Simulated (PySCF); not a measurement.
# C$_{6}$H$_{14}$O$_{3}$Si (SMILES CC[C@H](C[SiH3])OC(=O)OC): what the fields show

```xyz
24

C    -0.0983   -2.8765    0.2994
C    -1.2106   -1.9482   -0.1732
C    -0.9100   -0.4816    0.1420
C    -2.0557    0.4459   -0.2408
Si   -1.6173    2.2917   -0.0453
O     0.2671   -0.1149   -0.6021
C     1.2373    0.4926    0.0618
O     1.2295    0.7997    1.2215
O     2.2545    0.7081   -0.7779
C     3.3825    1.3639   -0.2152
H     0.0391   -2.7906    1.3754
H     0.8384   -2.6217   -0.1907
H    -0.3413   -3.9090    0.0607
H    -2.1504   -2.2164    0.3127
H    -1.3394   -2.0477   -1.2527
H    -0.6801   -0.3669    1.2086
H    -2.9165    0.1935    0.3795
H    -2.3366    0.2415   -1.2755
H    -0.5444    2.6613   -0.9697
H    -1.2401    2.5707    1.3376
H    -2.8231    3.0462   -0.3971
H     4.1696    1.2950   -0.9613
H     3.1483    2.4089   -0.0024
H     3.6858    0.8745    0.7122
```

Geometry: GFN2-xTB.

All numbers below come from PBE0/pcSseg-1, SCF density, gas phase, non-relativistic in PySCF 2.14.0.

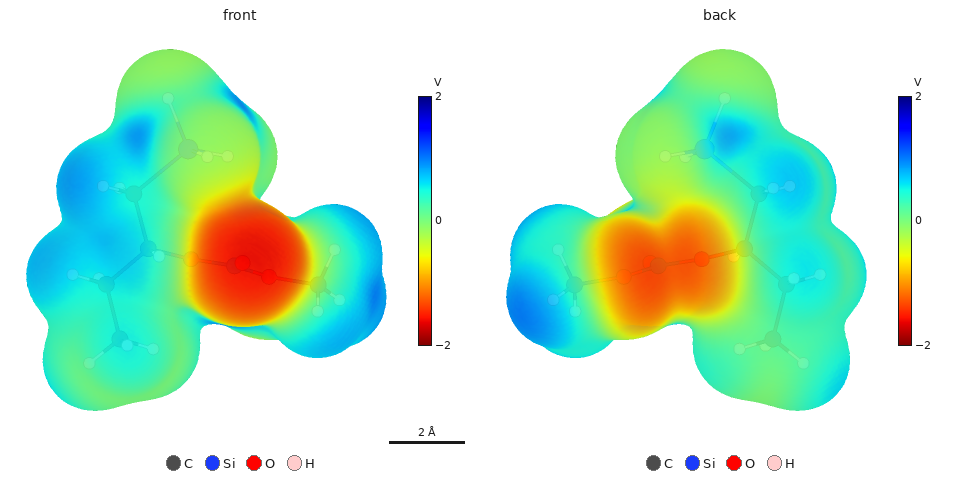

Figure 1. The molecular electrostatic potential painted on the density surface at 0.002 e/bohr³, seen from the front and from behind; the colour scale runs from red (negative) to blue (positive).

**Where is the surface potential most negative and most positive?**

The most negative region (about −1.6 V) lies over O8, the most positive (about +1.0 V) over Si5, C10 and H22. O8 is a likely acceptor of a hydrogen bond.

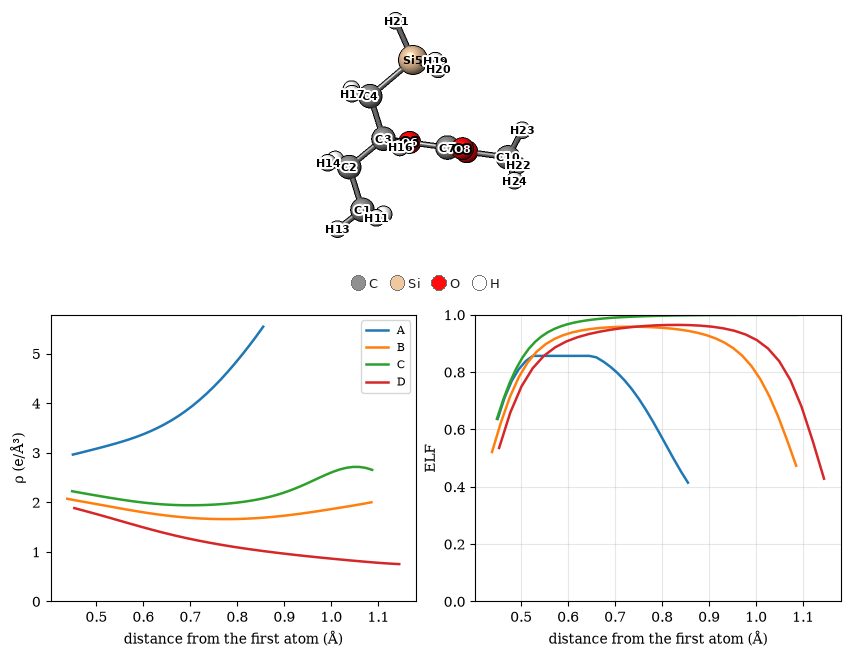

Figure 2. Total electron density and electron localisation function along straight lines between neighbouring atoms. The curves leave out the atomic cores. The structure is drawn too.

**Which curve belongs to which contact (C–C, C–H, C–O and C–Si)? The first atom named is at distance zero.**

Curve A: C–O (1.20 Å): the density is about 3.4 e/Å³ at the midpoint; the ELF peaks at about 0.85 between the atoms (a multiple bond). Curve B: C–C (1.52 Å): the density is about 1.7 e/Å³ at the midpoint; the ELF peaks at about 0.95 between the atoms: localised, covalent bonding. Curve C: C–H (1.09 Å): ρ is about 2.1 e/Å³ halfway; the ELF climbs to about 1 towards the hydrogen, as it does in any bond to H; an ordinary covalent bond to hydrogen. Curve D: C–Si (1.91 Å): the density is about 0.91 e/Å³ at the midpoint; the ELF peaks at about 0.95 between the atoms, as expected for localised, covalent bonding.

Timing: the PBE0/pcSseg-1 NMR shielding run behind this (24 atoms in its input) took 99 s (wall time) on one thread of Intel Xeon Platinum 8488C, with a peak memory of 1.1 GiB. The host was shared, so the time is rough.
